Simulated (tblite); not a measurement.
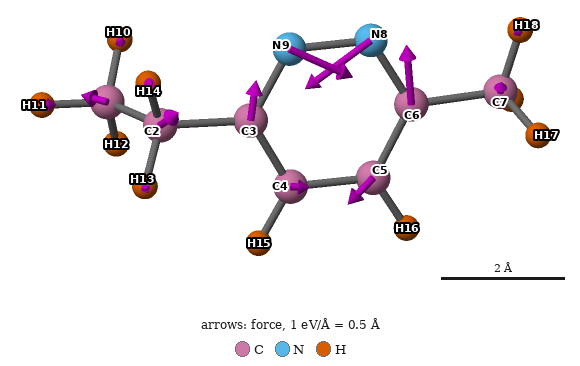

Starting geometry of C$_{7}$H$_{10}$N$_{2}$ with the computed forces as purple arrows. The picture is a ball-and-stick view, seen at a tilt.

Theory: GFN2-xTB geometry optimisation, gas phase in tblite. 

What follows when this structure is relaxed?

It isn't relaxed: the largest force vector, on an N atom, is 2.68 eV/Å. The final displacements have little in common with the starting forces (cosine between the two patterns 0.30). The atom that moves furthest after the best rigid fit is an H atom (0.11 Å). By element the largest moves are H 0.11 Å, N 0.09 Å, C 0.06 Å. Among the contacts that change: N–N 1.371 → 1.299 Å, C–N 1.352 → 1.321 Å, C–C 1.377 → 1.402 Å, C–C 1.505 → 1.530 Å. Among the angles between lasting bonds that change: H–C–H 105.6° → 109.2°, C–N–N 119.2° → 121.2°. After 51 geometry steps the energy has fallen by 5.18 kcal/mol.
